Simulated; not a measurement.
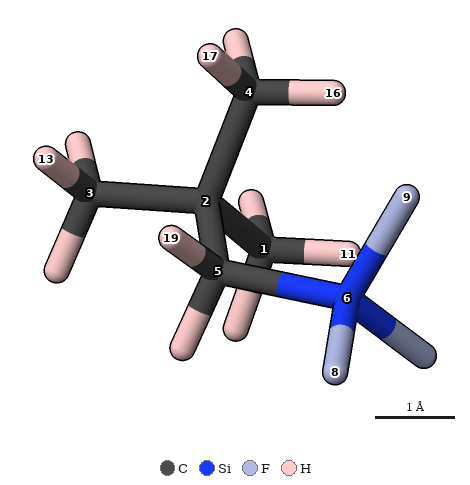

**Figure 1.** The starting structure (stick view, seen at a tilt; atoms are numbered from 1 in the order of the input). Bond lengths as drawn: C–C 1.53 to 1.54 Å, C–H 1.09 to 1.10 Å, C–Si 1.84 Å and F–Si 1.58 Å.

# C$_{5}$H$_{11}$F$_{3}$Si: molecular dynamics

The run: molecular dynamics of C$_{5}$H$_{11}$F$_{3}$Si. Method and program: RKS PBE, rpa/6-31G*.

The geometry comes from this level: PBE0-D4/def2-TZVP.

**Input file**
```yaml
crystal:
  periodic: [false, false, false]
  atoms:
    - {symbol: C, position_ang: [0.149412, -1.054258, -1.230500]}
    - {symbol: C, position_ang: [0.392852, -0.358360, 0.106058]}
    - {symbol: C, position_ang: [1.868471, -0.495432, 0.476607]}
    - {symbol: C, position_ang: [-0.455326, -1.017374, 1.190578]}
    - {symbol: C, position_ang: [0.068290, 1.144021, 0.001846]}
    - {symbol: Si, position_ang: [-1.631463, 1.701351, -0.421630]}
    - {symbol: F, position_ang: [-2.133944, 1.195894, -1.832876]}
    - {symbol: F, position_ang: [-1.668485, 3.281278, -0.468777]}
    - {symbol: F, position_ang: [-2.725787, 1.255652, 0.628783]}
    - {symbol: H, position_ang: [0.731726, -0.588536, -2.030355]}
    - {symbol: H, position_ang: [-0.902719, -1.022773, -1.522495]}
    - {symbol: H, position_ang: [0.445892, -2.104483, -1.169518]}
    - {symbol: H, position_ang: [2.080687, -0.012206, 1.434290]}
    - {symbol: H, position_ang: [2.149225, -1.548544, 0.562009]}
    - {symbol: H, position_ang: [2.509191, -0.037159, -0.281782]}
    - {symbol: H, position_ang: [-1.520914, -0.986600, 0.951841]}
    - {symbol: H, position_ang: [-0.315611, -0.523803, 2.156282]}
    - {symbol: H, position_ang: [-0.171652, -2.066414, 1.307327]}
    - {symbol: H, position_ang: [0.311919, 1.637486, 0.951838]}
    - {symbol: H, position_ang: [0.726634, 1.609659, -0.743125]}
basis:
  gaussian: {orbitals: "6-31G*"}
hamiltonian: {xc: {name: PBE}}
correlation: {method: rpa}
md: {timestep: 0.5 fs, n_steps: 50, ensemble: nvt_nose_hoover, temperature: 1000, initial_velocities: maxwell_boltzmann, seed: 701}
```

Launched with:
```bash
dft run in.yaml --threads 4 --pin off --events-out ev --progress --plain --max-ram 41984MiB --backend cpu
```

**Output**
```
Error: forces are implemented only for Hartree–Fock and Kohn–Sham states of molecules, for MP2, coupled cluster and FCI on these and for active spaces without a correction or with SC-NEVPT2: ask for no forces
```

**What the run reported**

| quantity | value |
| --- | --- |
| outcome | refused by the program |
| hardware | 4 CPU threads, shared host |

**Diagnosis**

The program refused the input: “forces are implemented only for Hartree–Fock and Kohn–Sham states of molecules, for MP2, coupled cluster and FCI on these and for active spaces without a correction or with SC-NEVPT2: ask for no forces”

Time and hardware: the run behind this (20 atoms in its input) lasted 0.05 s of wall time on 4 threads of AMD EPYC 7R13. The machine was shared, and the program was a development build.
